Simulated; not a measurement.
# Layer-resolved density of states of Ga₂SSe monolayer

The density of states of Ga₂SSe monolayer, projected onto the atoms of each layer (PBE-D3(BJ), 18 × 18 k-points in the plane). Symbols along the top name the layers, the dashed line is the valence edge. The brightest or darkest 1 % of values share one colour.

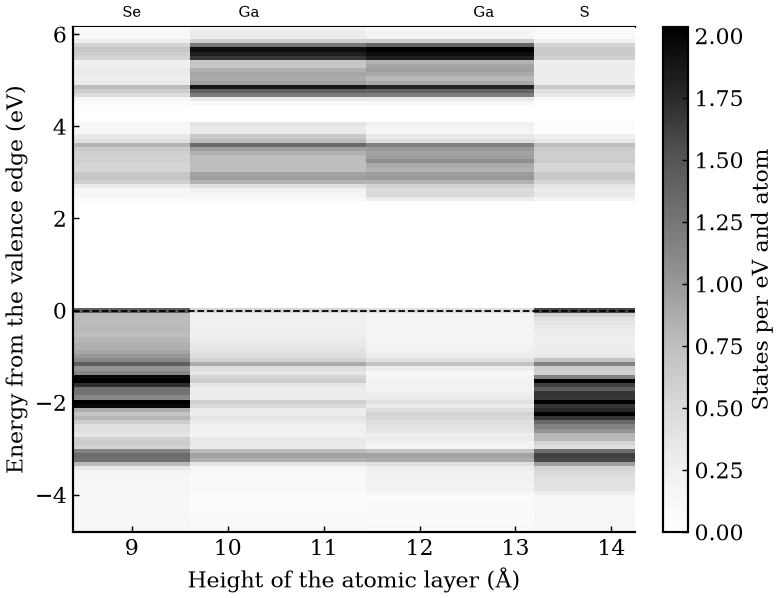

On this mesh of k-points the gap is 2.25 eV, and no layer has states in it. In the top 1 eV of the valence band the Se layer at 9.0 Å has the most states per atom (0.88 per eV), in the lowest 1 eV of the conduction band the Ga layer at 12.7 Å (0.63). The sheet is a model: the run doesn't tell whether it can be made.

Unless a measurement is named, the values are calculated.

The run (SCF, bands and DOS, PBE-D3(BJ), Ga2SeS, 4 atoms, k-mesh 18×18×1, cutoff 420 eV) took 20 s on 2 threads of Intel Xeon Platinum 8375C at 2.90GHz (Ice Lake), shared host.
